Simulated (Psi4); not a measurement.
**CCSD/6-31G(d) (spherical functions) run of C2H9NSi (SMILES CN(C)[SiH3])**

Aim: the vertical ionisation energy of C2H9NSi at CCSD/6-31G* (spherical functions), from 2 runs. The job is set up through a Python script.

The results are computed with Psi4 1.11.

2 further runs of the same task are left out: 2 set aside as unsound or not needed.

## (1) The system as given

The species is C2H9NSi (13 atoms), meant as a singlet with charge 0. As SMILES, `CN(C)[SiH3]`. The shape is that of a PBE0-D4/def2-TZVP optimisation.

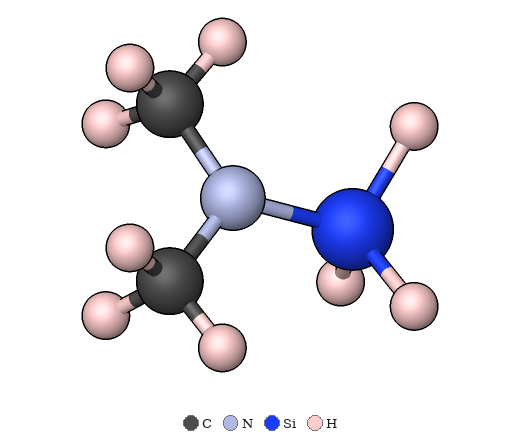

The structure, seen from a chosen angle (carbon dark grey, nitrogen light blue, silicon blue, hydrogen pink).

## (2) The energy at CCSD/6-31G(d) (spherical functions)

Input file calc.py:

```python
import psi4

psi4.set_memory('1600 MB')
psi4.set_num_threads(1)
psi4.set_output_file('run.log', False)

molecule = psi4.geometry("""
C     -0.853400     1.051500    -0.567400
N     -0.064300     0.101400     0.176900
C      1.257300     0.576800     0.503700
Si    -0.404400    -1.580400     0.101900
H     -0.416100     1.292500    -1.548500
H     -0.947500     1.991500    -0.009400
H     -1.860700     0.663700    -0.735400
H      1.197400     1.509100     1.079000
H      1.870100     0.778300    -0.388400
H      1.787100    -0.156700     1.115700
H      0.068700    -2.275300    -1.137100
H     -1.879700    -1.752300     0.167000
H      0.265600    -2.234700     1.256700
symmetry c1
no_reorient
no_com
""")

psi4.set_options(dict(basis='6-31G*', puream=True, e_convergence=1e-09, d_convergence=1e-08, scf_type='pk', num_frozen_docc=8))

result = psi4.energy('ccsd', molecule=molecule)
print(f'ccsd energy: {result:.10f} Eh')
```

Command:

```console
python calc.py
```

run.log:

```text
[...]
  Running in c1 symmetry.
[...]
  Nuclear repulsion =  180.635291661471058
[...]
  Multiplicity = 1
[...]
  Nalpha       = 21
  Nbeta        = 21
[...]
    Number of basis functions: 78
[...]
   @RHF iter   1:  -424.23692511572847   -6.32562e-01   4.79796e-03 DIIS/ADIIS
[...]
   @RHF iter  11:  -424.33241784970642   -1.93268e-12   2.85336e-09 DIIS
[...]
    Orbital Energies [Eh]
    ---------------------
    Doubly Occupied:
       1A    -68.762365     2A    -15.537698     3A    -11.248041
       4A    -11.248021     5A     -6.122780     6A     -4.228681
       7A     -4.228550     8A     -4.227951     9A     -1.201866
      10A     -0.957203    11A     -0.859083    12A     -0.714868
      13A     -0.625958    14A     -0.612574    15A     -0.609848
      16A     -0.543060    17A     -0.518296    18A     -0.492878
      19A     -0.473515    20A     -0.471719    21A     -0.350136
[...]
  @RHF Final Energy:  -424.33241784970642
   => Energetics <=
    Nuclear Repulsion Energy =            180.6352916614710580
    One-Electron Energy =                -941.8652383576520606
    Two-Electron Energy =                 336.8975288464746427
    Total Energy =                       -424.3324178497064167
[...]
 Multipole Moments:
 ------------------------------------------------------------------------------------
     Multipole            Electronic (a.u.)      Nuclear  (a.u.)        Total (a.u.)
 ------------------------------------------------------------------------------------
 L = 1.  Multiply by 2.5417464519 to convert [e a0] to [Debye]
 Dipole X            :          6.9421785           -6.8094391            0.1327394
 Dipole Y            :         22.6870347          -22.3552711            0.3317636
 Dipole Z            :         -4.0497265            3.9349767           -0.1147498
 Magnitude           :                                                    0.3753057
[...]
      * MP2 total energy                      = -424.833854681779997
[...]
      * CCSD total energy                     = -424.887440005729957
```

On the terminal:

```text
ccsd energy: -424.8874400057 Eh
```

Wall time 11 s (1 thread of Intel Xeon 6975P-C (Granite Rapids), shared host); peak memory 0.4 GiB.

## (3) The doublet cation

Input file c2h9nsi.py:

```python
import psi4

psi4.set_memory(1600000000)
psi4.set_num_threads(1)
psi4.core.set_output_file('c2h9nsi.out', False)

mol = psi4.geometry("""
1 2
C
N 1 1.441996
C 2 1.442023 1 113.65871
Si 2 1.717482 1 120.94978 3 -156.53674
H 1 1.100849 2 112.7602 3 62.5377
H 1 1.097187 5 107.44331 2 121.90017
H 1 1.092367 6 107.65465 5 -115.95476
H 3 1.097151 2 110.42232 1 57.66447
H 3 1.100894 8 107.44363 2 123.34582
H 3 1.092362 8 107.65554 9 115.95325
H 4 1.497274 2 115.34284 1 77.43978
H 4 1.486707 11 107.22483 2 120.22628
H 4 1.486799 12 111.24037 11 -116.94228
symmetry c1
""")

psi4.set_options({
    'basis': '6-31G*',
    'reference': 'uhf',
    'puream': True,
    'e_convergence': 1e-09,
    'd_convergence': 1e-08,
    'scf_type': 'pk',
    'num_frozen_docc': 8,
    'maxiter': 100,
})

result = psi4.energy('ccsd', molecule=mol)
print(f'ccsd energy: {result:.10f} Eh')
```

Command:

```console
python c2h9nsi.py
```

c2h9nsi.out:

```text
[...]
  Running in c1 symmetry.
[...]
  Nuclear repulsion =  180.635283149964465
[...]
  Multiplicity = 2
[...]
  Nalpha       = 21
  Nbeta        = 20
[...]
    Number of basis functions: 78
[...]
   @UHF iter   1:  -423.96392348976769   -3.59560e-01   3.64704e-03 ADIIS/DIIS
[...]
   @UHF iter  15:  -424.06283137609898   -1.76215e-11   9.92052e-09 DIIS
[...]
   @S^2 Observed:                7.649296732E-01
[...]
    Orbital Energies [Eh]
    ---------------------
    Alpha Occupied:
       1A    -68.971066     2A    -15.910974     3A    -11.475239
       4A    -11.475220     5A     -6.336243     6A     -4.442634
       7A     -4.440757     8A     -4.440368     9A     -1.545985
      10A     -1.209466    11A     -1.126003    12A     -0.969707
      13A     -0.934098    14A     -0.887690    15A     -0.833052
      16A     -0.779080    17A     -0.753689    18A     -0.753398
      19A     -0.716613    20A     -0.665801    21A     -0.654980
    Alpha Virtual:
      22A     -0.040256    23A      0.012000    24A      0.013921
      25A      0.055692    26A      0.090469    27A      0.106549
[...]
  @UHF Final Energy:  -424.06283137609898
   => Energetics <=
    Nuclear Repulsion Energy =            180.6352831499644651
    One-Electron Energy =                -931.8087487526979658
    Two-Electron Energy =                 327.1106342266344882
    Total Energy =                       -424.0628313760989840
  UHF NO Occupations:
  HONO-2 :   19  A 1.9978901
  HONO-1 :   20  A 1.9973748
[...]
 Multipole Moments:
 ------------------------------------------------------------------------------------
     Multipole            Electronic (a.u.)      Nuclear  (a.u.)        Total (a.u.)
 ------------------------------------------------------------------------------------
 L = 1.  Multiply by 2.5417464519 to convert [e a0] to [Debye]
 Dipole X            :          0.0623571            0.0363935            0.0987507
 Dipole Y            :          1.3985956           -2.2424513           -0.8438557
 Dipole Z            :          0.9139832           -1.4656144           -0.5516312
 Magnitude           :                                                    1.0129862
[...]
      * MP2 total energy                      = -424.528371178764189
[...]
      * CCSD total energy                     = -424.592183144361968
```

On the terminal:

```text
ccsd energy: -424.5921831444 Eh
```

Run time: 32 s. Hardware: 1 thread of Intel Xeon 6975P-C (Granite Rapids), shared host; peak memory 0.41 GiB.

## (4) Summary of results

At CCSD/6-31G* (spherical functions), 8 core orbitals frozen:

| quantity | value |
| --- | --- |
| singlet C2H9NSi: total energy | -424.88744 Eh |
| singlet C2H9NSi: HOMO energy (Hartree–Fock orbitals) | -9.53 eV |
| singlet C2H9NSi: LUMO energy (Hartree–Fock orbitals) | 4.29 eV |
| singlet C2H9NSi: HOMO–LUMO gap (Hartree–Fock orbitals) | 13.81 eV |
| singlet C2H9NSi: correlation energy (8 core orbitals frozen) | -555.0 mEh |
| singlet C2H9NSi: T1 diagnostic | 0.011 |
| doublet cation: total energy | -424.59218 Eh |
| doublet cation: HOMO energy (Hartree–Fock orbitals) (highest over α and β) | -17.82 eV |
| doublet cation: LUMO energy (Hartree–Fock orbitals) (lowest over α and β) | -5.34 eV |
| doublet cation: correlation energy (8 core orbitals frozen) | -529.4 mEh |
| doublet cation: ⟨S²⟩ of the reference determinant | 0.765 |
| doublet cation: T1 diagnostic | 0.028 |
| vertical ionisation energy (to the doublet cation) | 8.034 eV |

**Reading.** The vertical ionisation energy comes to 8.03 eV (185 kcal/mol).
